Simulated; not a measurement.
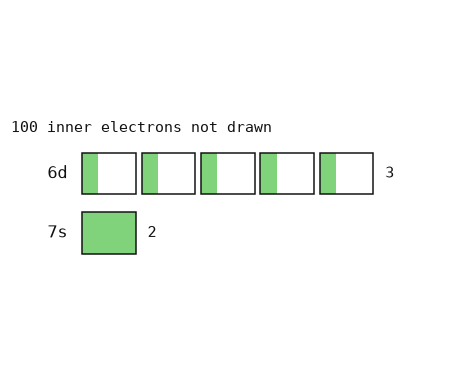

Figure 1. The outer shells as the input fills them: a box for each of the 2l + 1 orbitals, shaded by the share of the shell that is filled, with the electron count at the right.

**Atomic calculation, with input and output: Sg⁺**

- system: Sg⁺ (Z = 106, 105 electrons) in the configuration [Rn] 5f14 6d3 7s2 (open shells shared over both j by 2j + 1).
- method: Dirac Kohn-Sham, LDA (Slater exchange, Perdew-Wang correlation), spin-unpolarised, spherical densities, finite nucleus (the in-house radial solver)

Summary:

```tsv
quantity	value
outcome	converged
total energy	−40725.7689 hartree
kinetic energy	54905.6241 hartree
electron–nucleus energy	−109794.0012 hartree
Hartree energy	14771.4601 hartree
exchange–correlation energy	−608.851975 hartree
radius at density 0.001 e/bohr³	4.45 bohr
SCF iterations	14
hardware	1 CPU thread, shared host
```

Input:
```
Z 106
configuration [Rn] 5f14 6d3 7s2
relativity Dirac
functional lda,pw
spin unpolarised
j_filling average
nucleus finite rms 5.9666 fm
c 137.035999084
```

Energies in input and log are in hartree, lengths in bohr (the nuclear radius in fm).

Log:
```
1s1/2   1   2.0000       -6063.95634215
2s1/2   1   2.0000       -1200.20494624
2p1/2   1   2.0000       -1166.34620026
2p3/2   1   4.0000        -873.74144374
3s1/2   1   2.0000        -316.46843583
3p1/2   1   2.0000        -300.20639601
3p3/2   1   4.0000        -230.36585796
3d3/2   1   4.0000        -204.73620927
3d5/2   1   6.0000        -191.99281274
4s1/2   1   2.0000         -87.47433336
4p1/2   1   2.0000         -79.68831717
4p3/2   1   4.0000         -60.23320585
4d3/2   1   4.0000         -47.99515020
4d5/2   1   6.0000         -44.67807935
4f5/2   1   6.0000         -28.55013972
4f7/2   1   8.0000         -27.59799407
5s1/2   1   2.0000         -21.46889031
5p1/2   1   2.0000         -18.10667113
5p3/2   1   4.0000         -12.77117159
5d3/2   1   4.0000          -7.85722595
5d5/2   1   6.0000          -7.08245866
5f5/2   1   6.0000          -1.49229381
5f7/2   1   8.0000          -1.35585207
6s1/2   1   2.0000          -3.65045388
6p1/2   1   2.0000          -2.55837890
6p3/2   1   4.0000          -1.62818113
6d3/2   1   1.2000          -0.48232304
6d5/2   1   1.8000          -0.42295432
7s1/2   1   2.0000          -0.53064046
Etot -40725.768931374085
Ekin 54905.624133866884
Encl -109794.0012214478
Eh 14771.46013133229
Exc -608.8519751254526
err 2.0496063644381434e-08
it 14
```

Slater integrals of the outer shells (hartree):

| integral | value |
| --- | --- |
| F0(6d5/2,6d5/2) | 0.4081 |
| F2(6d5/2,6d5/2) | 0.2130 |
| F4(6d5/2,6d5/2) | 0.1405 |
| F0(6d5/2,6d3/2) | 0.4221 |
| F2(6d5/2,6d3/2) | 0.2199 |
| F4(6d5/2,6d3/2) | 0.1450 |
| G0(6d5/2,6d3/2) | 0.4184 |
| G2(6d5/2,6d3/2) | 0.2190 |
| G4(6d5/2,6d3/2) | 0.1446 |
| F0(6d5/2,7s1/2) | 0.3539 |
| G2(6d5/2,7s1/2) | 0.1425 |
| F0(6d5/2,5f7/2) | 0.5189 |
| F2(6d5/2,5f7/2) | 0.1443 |
| F4(6d5/2,5f7/2) | 0.0706 |

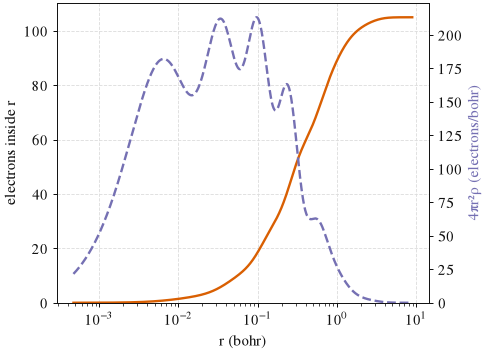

Figure 2. The number of electrons inside radius r (solid) and the radial density 4πr²ρ (dashed). The count levels off at 105 electrons. Half of them lie within 0.318 bohr, 90 % within 1.25 bohr and 99 % within 3.12 bohr. The radial density has minima at 0.0146, 0.0594, 0.168 and 0.468 bohr, where the count stands at 2.2, 10.7, 30.4 and 63.9; these part the shells that the density resolves.

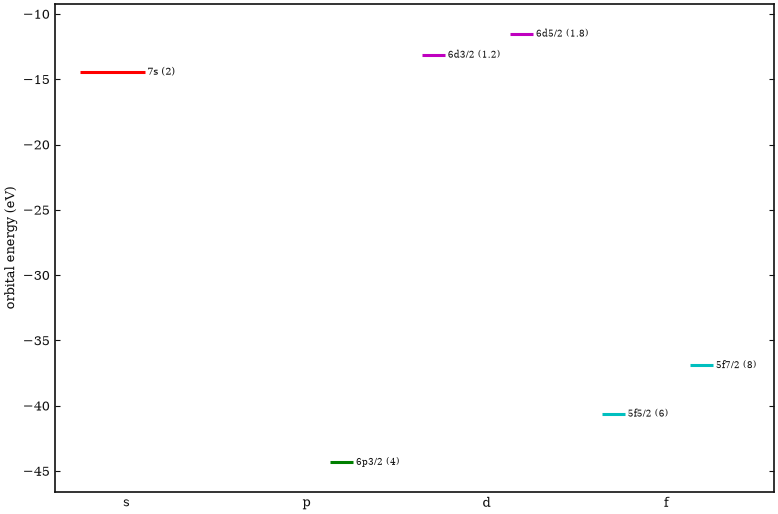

Figure 3. The outer levels are drawn by angular momentum (occupations in brackets, the lower j at the left of each column). The highest occupied level is 6d5/2 at −11.5 eV. The highest 3 occupied levels, from the top down, are 6d5/2 (−11.5 eV), 6d3/2 (−13.1 eV), 7s (−14.4 eV). Spin-orbit splittings: 6d 1.62 eV, 5f 3.71 eV.

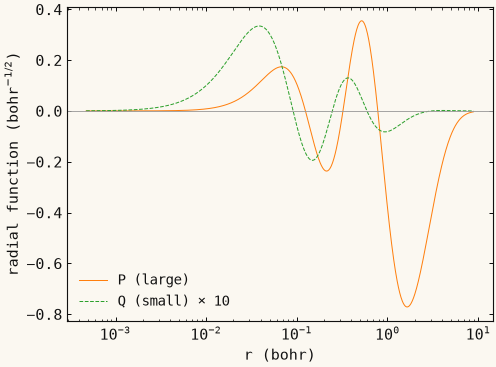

Figure 4. The large and small radial components of the 6d3/2 spinor. The spinor has κ = 2: the large component has l = 2 and 3 radial nodes (r = 0.124, 0.323 and 0.782 bohr), the small one has l = 1. The small component carries 0.015 % of the norm; ⟨r⟩ = 2.07 bohr and the eigenvalue is −13.1 eV.

The run behind this took 0.22 s on one thread (processor not recorded).
